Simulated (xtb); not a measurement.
**Calculation of the molecule and its ions, with input and output: C₅H₇ (charge +1)**

System: C₅H₇, charge +1.
Method: GFN1-xTB (xtb 6.7.1).

The geometry was optimised with GFN2-xTB.

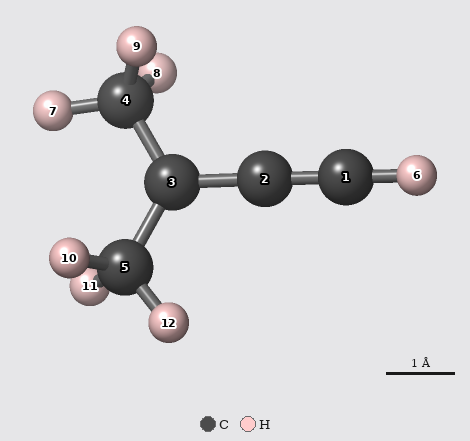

Figure 1. The structure (ball-and-stick view, seen at a tilt; atoms are numbered from 1 in the order of the input). Bond lengths as drawn: C–C 1.21 to 1.45 Å and C–H 1.06 to 1.10 Å.

### Results in brief

```csv
quantity,value
outcome,converged
electrons treated,26
total energy,−13.765751 hartree
dispersion energy,−0.003786 hartree
basis functions,34
hardware,"1 thread of Intel Xeon @ 2.50GHz (Skylake/Cascade Lake), 189 GiB of memory available, shared host"
peak memory,0.073 GiB
```

Settings noted for this run: method = gfn2-xtb; task = vipea; x = {"accuracy": 0.1}; geo = {"prev": "A"}.

### Input file (mol.xyz)
```
12
C5H7
C     -0.83500     2.37525     0.21306
C     -0.43852     1.23490     0.11504
C      0.02917    -0.06268    -0.01268
C     -0.53161    -1.10089     0.83199
C      1.06454    -0.34731    -0.98559
H     -1.18251     3.36881     0.30069
H     -0.10020    -2.08103     0.64490
H     -1.62072    -1.13722     0.71214
H     -0.40982    -0.83136     1.88786
H      1.91646    -0.82595    -0.48804
H      0.71168    -1.11973    -1.67978
H      1.39654     0.52721    -1.53960
```

Launched with:
```bash
xtb --acc 0.1 --vipea -c 1 --uhf 0 --gfn 2 -- mol.xyz | tee run.log
```

### What the program printed
```
* xtb version 6.7.1
   ID    Z sym.   atoms
    1    6 C      1-5
    2    1 H      6-12

           -------------------------------------------------
          |                Calculation Setup                |
           -------------------------------------------------

          program call               : xtb --acc 0.1 --vipea -c 1 --uhf 0 --gfn 2 -- mol.xyz
          coordinate file            : mol.xyz
          omp threads                :                     1

           -------------------------------------------------
          |                 G F N 1 - x T B                 |
           -------------------------------------------------

      * Hamiltonian:
        H0-scaling (s, p, d)           1.850000    2.250000    2.000000
        zeta-weighting                 0.000000
      * Dispersion:
        s8                             2.400000
        a1                             0.630000
        a2                             5.000000
        s9                             0.000000
      * Repulsion:
        kExp                           1.500000
        rExp                           1.000000
      * Coulomb:
        alpha                          2.000000
        third order                    atomic
        anisotropic                    false
      * Halogen bond correction:
        rad-scale                      1.300000
        damping                        0.440000

          ...................................................
          :                      SETUP                      :
          :.................................................:
          :  # basis functions                  34          :
          :  # atomic orbitals                  34          :
          :  # shells                           24          :
          :  # electrons                        26          :
          :  # halogen bonds                     0          :
          :  max. iterations                   250          :
          :  Hamiltonian                  GFN1-xTB          :
          :  restarted?                      false          :
          :  GBSA solvation                  false          :
          :  PC potential                    false          :
          :  electronic temp.          300.0000000     K    :
          :  accuracy                    0.1000000          :
          :  -> integral cutoff          0.3500000E+02      :
          :  -> integral neglect         0.1000000E-08      :
          :  -> SCF convergence          0.1000000E-06 Eh   :
          :  -> wf. convergence          0.2000000E-05 e    :
          :  Broyden damping             0.4000000          :
          :  net charge                          1          :
          :  unpaired electrons                  0          :
          ...................................................

 iter      E             dE          RMSdq      gap      omega  full diag
   1    -14.0096129 -0.140096E+02  0.837E+00    2.94       0.0  T
   2    -14.0487534 -0.391405E-01  0.505E+00    2.40       1.0  T
   3    -14.0064376  0.423157E-01  0.222E+00    3.21       1.0  T
   4    -14.0560487 -0.496111E-01  0.420E-01    2.71       1.0  T
   5    -14.0570772 -0.102851E-02  0.816E-02    2.67       1.0  T
   6    -14.0571021 -0.249365E-04  0.156E-02    2.66       1.9  T
   7    -14.0571036 -0.141897E-05  0.349E-03    2.66       8.3  T
   8    -14.0571036  0.601691E-08  0.193E-03    2.66      15.0  T
   9    -14.0571036 -0.440522E-07  0.335E-04    2.66      86.3  T
  10    -14.0571036 -0.148225E-09  0.105E-04    2.66     273.8  T
  11    -14.0571036 -0.683507E-10  0.167E-05    2.66    1724.1  T
  12    -14.0571036 -0.203393E-11  0.357E-06    2.66    8092.4  T

   *** convergence criteria satisfied after 12 iterations ***

         #    Occupation            Energy/Eh            Energy/eV
      -------------------------------------------------------------
         1        2.0000           -0.8958742             -24.3780
       ...           ...                  ...                  ...
         7        2.0000           -0.7635354             -20.7769
         8        2.0000           -0.7585372             -20.6408
         9        2.0000           -0.7228938             -19.6709
        10        2.0000           -0.7123536             -19.3841
        11        2.0000           -0.7111695             -19.3519
        12        2.0000           -0.6955789             -18.9277
        13        2.0000           -0.6761531             -18.3991 (HOMO)
        14                         -0.5785259             -15.7425 (LUMO)
        15                         -0.4264748             -11.6050
        16                         -0.3822540             -10.4017
        17                         -0.3338704              -9.0851
        18                         -0.3251057              -8.8466
       ...                                ...                  ...
        34                          1.1868067              32.2947
      -------------------------------------------------------------
                  HL-Gap            0.0976272 Eh            2.6566 eV
             Fermi-level           -0.6273395 Eh          -17.0708 eV

 SCC (total)                   0 d,  0 h,  0 min,  0.028 sec
 SCC setup                      ...        0 min,  0.000 sec (  0.848%)
 Dispersion                     ...        0 min,  0.000 sec (  0.377%)
 classical contributions        ...        0 min,  0.000 sec (  0.156%)
 integral evaluation            ...        0 min,  0.006 sec ( 21.828%)
 iterations                     ...        0 min,  0.008 sec ( 30.278%)
 molecular gradient             ...        0 min,  0.013 sec ( 44.961%)
 printout                       ...        0 min,  0.000 sec (  1.391%)

         :::::::::::::::::::::::::::::::::::::::::::::::::::::
         ::                     SUMMARY                     ::
         :::::::::::::::::::::::::::::::::::::::::::::::::::::
         :: total energy             -13.765751399047 Eh    ::
         :: gradient norm              0.016078122562 Eh/a0 ::
         :: HOMO-LUMO gap              2.656570755425 eV    ::
         ::.................................................::
         :: SCC energy               -14.057103606139 Eh    ::
         :: -> electrostatic           0.112953304833 Eh    ::
         :: repulsion energy           0.295137830575 Eh    ::
         :: dispersion energy         -0.003785623483 Eh    ::
         :: halogen bond corr.         0.000000000000 Eh    ::
         :: add. restraining           0.000000000000 Eh    ::
         :: total charge               1.000000000000 e     ::
         :::::::::::::::::::::::::::::::::::::::::::::::::::::

           -------------------------------------------------
          |        vertical delta SCC IP calculation        |
           -------------------------------------------------

 iter      E             dE          RMSdq      gap      omega  full diag
   1    -13.2040480 -0.132040E+02  0.178E+00    2.66       0.0  T
   2    -13.1421654  0.618826E-01  0.210E+00    2.68       1.0  T
   3    -13.2336783 -0.915128E-01  0.117E+00    2.85       1.0  T
   4    -13.2531747 -0.194965E-01  0.525E-01    2.99       1.0  T
   5    -13.2540704 -0.895705E-03  0.345E-01    2.98       1.0  T
   6    -13.2499391  0.413130E-02  0.497E-01    2.92       1.0  T
   7    -13.2556419 -0.570272E-02  0.191E-01    2.97       1.0  T
   8    -13.2566125 -0.970593E-03  0.489E-02    2.98       1.0  T
   9    -13.2566702 -0.577303E-04  0.169E-02    2.98       1.7  T
  10    -13.2566702  0.759703E-08  0.156E-02    2.98       1.8  T
  11    -13.2566772 -0.703773E-05  0.135E-03    2.98      21.3  T
  12    -13.2566763  0.937433E-06  0.574E-03    2.98       5.0  T
  13    -13.2566772 -0.924966E-06  0.945E-04    2.98      30.6  T
  14    -13.2566772 -0.248565E-07  0.160E-04    2.98     180.3  T
  15    -13.2566772 -0.712872E-09  0.889E-06    2.98    3247.7  T
  16    -13.2566772  0.721734E-11  0.169E-05    2.98    1703.1  T
     SCC iter.                  ...        0 min,  0.009 sec
     gradient                   ...        0 min,  0.012 sec
------------------------------------------------------------------------
empirical IP shift (eV):    4.8455
delta SCC IP (eV):   16.9352
------------------------------------------------------------------------
           -------------------------------------------------
          |        vertical delta SCC EA calculation        |
           -------------------------------------------------

 iter      E             dE          RMSdq      gap      omega  full diag
   1    -14.4486387 -0.144486E+02  0.260E+00    3.72       0.0  T
   2    -14.5095112 -0.608726E-01  0.141E+00    3.69       1.0  T
   3    -14.5128012 -0.329000E-02  0.780E-01    3.92       1.0  T
   4    -14.5129790 -0.177833E-03  0.462E-01    3.83       1.0  T
   5    -14.5133854 -0.406384E-03  0.104E-01    3.88       1.0  T
   6    -14.5134347 -0.492448E-04  0.137E-02    3.87       2.1  T
   7    -14.5134364 -0.177277E-05  0.193E-03    3.87      15.0  T
   8    -14.5134365 -0.102207E-07  0.535E-04    3.87      54.0  T
   9    -14.5134365 -0.119094E-08  0.114E-04    3.87     253.9  T
  10    -14.5134365 -0.102693E-09  0.264E-05    3.87    1092.9  T
  11    -14.5134365 -0.321521E-11  0.128E-05    3.87    2260.3  T
  12    -14.5134365 -0.100364E-11  0.181E-06    3.87   15923.1  T
     SCC iter.                  ...        0 min,  0.007 sec
     gradient                   ...        0 min,  0.012 sec
------------------------------------------------------------------------
empirical EA shift (eV):    4.8455
delta SCC EA (eV):    7.5719
------------------------------------------------------------------------
           -------------------------------------------------
          |                Property Printout                |
           -------------------------------------------------

    * Orbital Energies and Occupations

         #    Occupation            Energy/Eh            Energy/eV
      -------------------------------------------------------------
         1        2.0000           -0.6592979             -17.9404
         2        2.0000           -0.6415834             -17.4584
         3        2.0000           -0.6255150             -17.0211
         4        2.0000           -0.6033220             -16.4172
         5        2.0000           -0.5631344             -15.3237
         6        2.0000           -0.5461089             -14.8604
         7        2.0000           -0.5434546             -14.7882
         8        2.0000           -0.5369651             -14.6116
         9        2.0000           -0.5147313             -14.0066
        10        2.0000           -0.4979998             -13.5513
        11        2.0000           -0.4903757             -13.3438
        12        2.0000           -0.4602086             -12.5229
        13        2.0000           -0.4388103             -11.9406
        14        1.0000           -0.3331928              -9.0666 (HOMO)
        15                         -0.1909534              -5.1961 (LUMO)
        16                         -0.1410321              -3.8377
        17                         -0.1359185              -3.6985
        18                         -0.1250001              -3.4014
        19                         -0.0836375              -2.2759
        20                         -0.0758499              -2.0640
        21                         -0.0712185              -1.9380
        22                         -0.0608112              -1.6548
        23                         -0.0530327              -1.4431
        24                          0.1239307               3.3723
        25                          0.1679959               4.5714
       ...                                ...                  ...
        34                          1.4250357              38.7772
      -------------------------------------------------------------
                  HL-Gap            0.1422393 Eh            3.8705 eV
             Fermi-level           -0.3240373 Eh           -8.8175 eV

  Mulliken/CM5 charges         n(s)   n(p)   n(d)
     1C    -0.11093 -0.16326   1.089  3.022  0.000
     2C    -0.03295 -0.03917   1.098  2.935  0.000
     3C    -0.00093 -0.02427   1.069  2.932  0.000
     4C    -0.07580 -0.21951   1.002  3.074  0.000
     5C    -0.07349 -0.21704   1.002  3.071  0.000
     6H     0.05625  0.11089   0.944  0.000  0.000
     7H     0.03286  0.08584   0.967  0.000  0.000
     8H     0.04317  0.09531   0.957  0.000  0.000
     9H     0.04327  0.09539   0.957  0.000  0.000
    10H     0.03942  0.09143   0.961  0.000  0.000
    11H     0.03970  0.09169   0.960  0.000  0.000
    12H     0.03944  0.09270   0.961  0.000  0.000

Wiberg/Mayer (AO) data.
largest (>0.10) Wiberg bond orders for each atom

 ---------------------------------------------------------------------------
     #   Z sym  total        # sym  WBO       # sym  WBO       # sym  WBO
 ---------------------------------------------------------------------------
     1   6 C    3.899 --     2 C    2.641     6 H    0.983     3 C    0.177
     2   6 C    3.986 --     1 C    2.641     3 C    1.293
     3   6 C    3.659 --     2 C    1.293     5 C    1.050     4 C    1.047
                             1 C    0.177
     4   6 C    3.997 --     3 C    1.047     7 H    0.984     8 H    0.958
                             9 H    0.958
     5   6 C    3.997 --     3 C    1.050    12 H    0.983    10 H    0.957
                            11 H    0.957
     6   1 H    0.994 --     1 C    0.983
     7   1 H    1.002 --     4 C    0.984
     8   1 H    1.008 --     4 C    0.958
     9   1 H    1.008 --     4 C    0.958
    10   1 H    1.007 --     5 C    0.957
    11   1 H    1.007 --     5 C    0.957
    12   1 H    1.005 --     5 C    0.983
 ---------------------------------------------------------------------------

Topologies differ in total number of bonds
Writing topology from bond orders to xtbtopo.mol

 dipole moment from electron density (au)
     X       Y       Z
   0.1272  -0.4369  -0.0131  total (Debye):    1.157

           -------------------------------------------------
          | TOTAL ENERGY              -14.222084251442 Eh   |
          | GRADIENT NORM               0.062656060051 Eh/α |
          | HOMO-LUMO GAP               3.870529651388 eV   |
           -------------------------------------------------

------------------------------------------------------------------------
------------------------------------------------------------------------
 total:
 *  cpu-time:     0 d,  0 h,  0 min,  0.097 sec
 * ratio c/w:     0.986 speedup
 SCF:
 *  cpu-time:     0 d,  0 h,  0 min,  0.079 sec
 * ratio c/w:     0.988 speedup
```

### Standard error
```
normal termination of xtb
```
